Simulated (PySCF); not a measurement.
## Geometry relaxation, with input and output: GaHCl2O

- system: GaHCl2O
- method: RKS PBE0-D4/def2-TZVP, density fitting (PySCF 2.14.0)

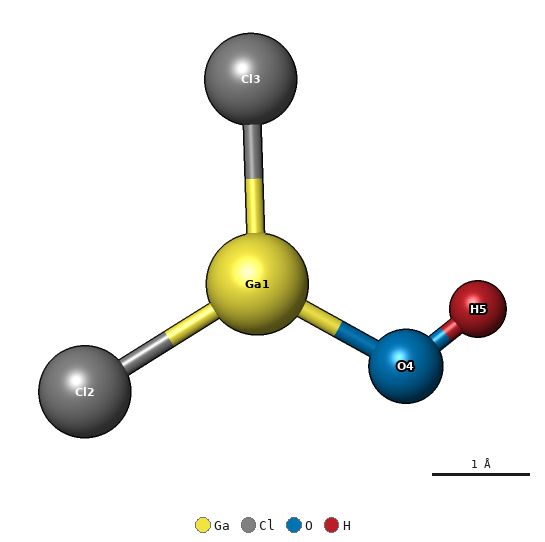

Figure 1. The starting structure (ball-and-stick view, seen on its broad side; atoms are numbered from 1 in the order of the input). Sticks mark near contacts.

Input
```python
import json, numpy as np
from pyscf import gto, scf, dft, mp, cc
EV, BOHR = 27.211386245988, 0.529177210903
mol = gto.M(atom="""
Ga -0.283337 -0.709008 -0.065532
Cl -0.420997 -1.289630 -2.092160
Cl 1.230602 -1.529115 1.182750
O -1.517696 0.363808 0.606089
H -1.411013 0.508481 1.550139
""", basis="def2-tzvp", charge=0, spin=0, max_memory=8670, verbose=0)
def mean_field(mol, dm=None):
    mf = dft.RKS(mol, xc="pbe0").density_fit()
    mf.conv_tol = 1e-9; mf.grids.level = 4
    mf.kernel(dm0=dm)
    if not mf.converged: mf = mf.newton().run(mf.mo_coeff, mf.mo_occ)
    assert mf.converged
    return mf
def d4(mol):
    from pyscf.dispersion.dftd4 import DFTD4Dispersion
    real = gto.M(atom=[(mol.atom_pure_symbol(i), mol.atom_coord(i)) for i in range(5)], unit='B', charge=mol.charge, spin=None, basis='def2-svp', verbose=0)
    r = DFTD4Dispersion(real, xc="pbe0", atm=True).get_dispersion(grad=True); return r["energy"], r["gradient"]
def energy_and_gradient(mol, dm=None):
    mf = mean_field(mol, dm); e, g = d4(mol)
    return mf, (mf.e_tot + e) * EV, (mf.nuc_grad_method().kernel()[:5] + g) * EV / BOHR
out = {}
# rational-function steps on a BFGS-updated Hessian; the first Hessian (eV/A^2) comes from GFN2-xTB
H = np.load("h0.npy"); x = mol.atom_coords(unit="A").ravel(); dm = old = None; trust = 0.2; steps = []
for it in range(90):
    mol.set_geom_(x.reshape(-1, 3), unit="A"); mf, e, g = energy_and_gradient(mol, dm); g = g.ravel(); dm = mf.make_rdm1()
    print(f"relax step {it + 1}: E = {e:.6f} eV, largest force component {abs(g).max():.4f} eV/A", flush=True); steps.append([e, x.reshape(-1, 3).tolist(), (-g).reshape(-1, 3).tolist()])
    if abs(g).max() < 0.008: out['converged'] = True; break
    if old is not None:
        s, z = x - old[0], g - old[1]
        if s @ z > 1e-8: H = H + np.outer(z, z) / (s @ z) - np.outer(H @ s, H @ s) / (s @ H @ s)
        trust = max(0.03, trust / 2) if e > old[2] + 1e-4 else min(0.35, trust * 1.3)
    w, V = np.linalg.eigh(H); w = np.maximum(abs(w), 0.08); f = V.T @ g; M = np.diag(np.append(w, 0.0)); M[-1, :-1] = M[:-1, -1] = f
    dx = V @ (-f / (w - np.linalg.eigvalsh(M)[0])); big = np.linalg.norm(dx.reshape(-1, 3), axis=1).max(); dx *= min(1, trust / big)
    old = (x, g, e); x = x + dx
out.update(energy=e, forces=steps[-1][2], positions=steps[-1][1], steps=steps)
out['s2'] = mf.spin_square()[0]; out['nelec'] = mol.nelec
print(f"Total energy {out['energy']:.6f} eV, <S^2> {out['s2']:.4f}")
json.dump(out, open("out.json", "w"), default=float)
```

Launch command:
```bash
OMP_NUM_THREADS=4 python run.py
```

Log
```
relax step 1: E = -79475.118376 eV, largest force component 0.1192 eV/A
relax step 2: E = -79475.123042 eV, largest force component 0.0735 eV/A
relax step 3: E = -79475.123368 eV, largest force component 0.0325 eV/A
relax step 4: E = -79475.123423 eV, largest force component 0.0127 eV/A
relax step 5: E = -79475.123435 eV, largest force component 0.0021 eV/A
```

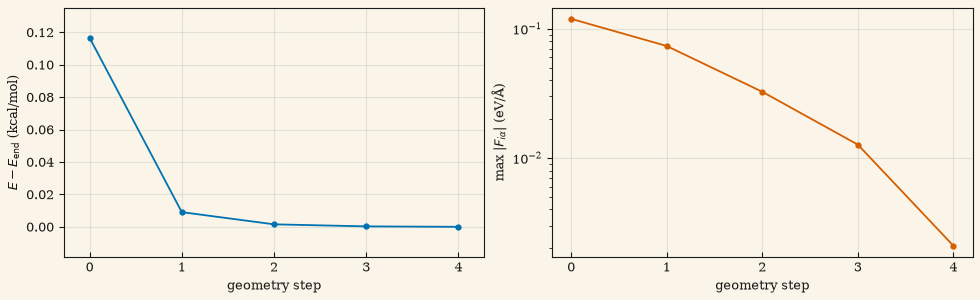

Figure 2. Progress of the relaxation, step by step (the first geometry is step 0 here and step 1 in the log).

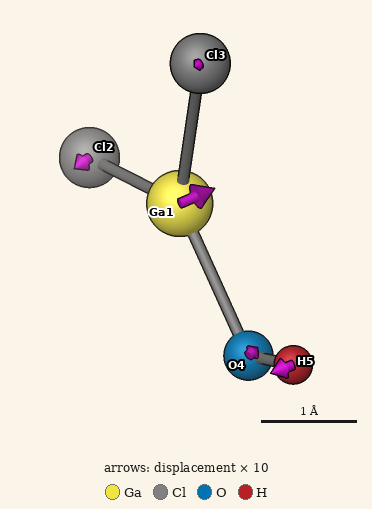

Figure 3. The starting structure with the displacements as pink arrows, magnified 10 times (ball-and-stick view, seen at a tilt). The two geometries are laid on each other by the best rigid fit. The energy falls by 0.12 kcal/mol in 4 geometry steps. The largest force component goes from 0.12 to 0.0021 eV/Å. Ga1 moves most after the best rigid fit: 0.044 Å. By element the largest moves are Ga 0.044 Å, H 0.028 Å, Cl 0.023 Å, O 0.016 Å. (Atoms are counted from 1 in the order of the input.)

```
Total energy -79475.123435 eV, <S^2> 0.0000
```

Trajectory as extended XYZ (Å, eV, eV/Å), 5 frames, from step=1 to step=5
```
5
Properties=species:S:1:pos:R:3:forces:R:3 step=1 energy=-79475.11838
Ga   -0.2833   -0.7090   -0.0655   -0.1163  -0.1192   0.0501
Cl   -0.4210   -1.2896   -2.0922    0.0315   0.0685   0.0444
Cl    1.2306   -1.5291    1.1827   -0.0104   0.0598  -0.0388
O    -1.5177    0.3638    0.6061    0.0776  -0.0270  -0.0556
H    -1.4110    0.5085    1.5501    0.0169   0.0174  -0.0002
5
Properties=species:S:1:pos:R:3:forces:R:3 step=2 energy=-79475.12304
Ga   -0.3114   -0.7518   -0.0526    0.0507  -0.0010  -0.0207
Cl   -0.4120   -1.2654   -2.0941   -0.0033  -0.0179  -0.0294
Cl    1.2335   -1.5189    1.1830    0.0161  -0.0215   0.0171
O    -1.5207    0.3488    0.6030   -0.0621   0.0460   0.0735
H    -1.4005    0.5256    1.5407   -0.0020  -0.0054  -0.0394
5
Properties=species:S:1:pos:R:3:forces:R:3 step=3 energy=-79475.12337
Ga   -0.3104   -0.7467   -0.0523   -0.0203   0.0270   0.0012
Cl   -0.4063   -1.2627   -2.0960   -0.0018   0.0028   0.0150
Cl    1.2285   -1.5265    1.1860   -0.0062  -0.0001  -0.0014
O    -1.5275    0.3499    0.6078    0.0295  -0.0325  -0.0144
H    -1.4017    0.5245    1.5445   -0.0018   0.0027   0.0005
5
Properties=species:S:1:pos:R:3:forces:R:3 step=4 energy=-79475.12342
Ga   -0.3093   -0.7438   -0.0508    0.0043  -0.0127   0.0004
Cl   -0.4075   -1.2606   -2.0934    0.0014   0.0022   0.0000
Cl    1.2272   -1.5273    1.1882   -0.0013   0.0030  -0.0021
O    -1.5294    0.3456    0.6101   -0.0061   0.0081   0.0018
H    -1.4055    0.5236    1.5463    0.0009  -0.0007   0.0008
5
Properties=species:S:1:pos:R:3:forces:R:3 step=5 energy=-79475.12344
Ga   -0.3112   -0.7453   -0.0490   -0.0010  -0.0004  -0.0019
Cl   -0.4065   -1.2586   -2.0926    0.0002   0.0003   0.0005
Cl    1.2250   -1.5279    1.1903    0.0013  -0.0008   0.0013
O    -1.5310    0.3454    0.6113   -0.0012   0.0004  -0.0012
H    -1.4073    0.5222    1.5478   -0.0001   0.0003   0.0021
```

Key numbers

```json
{"quantity": "outcome", "value": "converged"}
{"quantity": "total energy", "value": "−79475.1234 eV"}
{"quantity": "largest force (length of the vector) at the end", "value": "0.002 eV/Å"}
{"quantity": "hardware", "value": "4 threads of Arm Neoverse N1, 77 GiB of memory available, shared host"}
{"quantity": "wall time", "value": "66 s (CPU time 3.8 min)"}
{"quantity": "peak memory", "value": "1.5 GiB"}
```
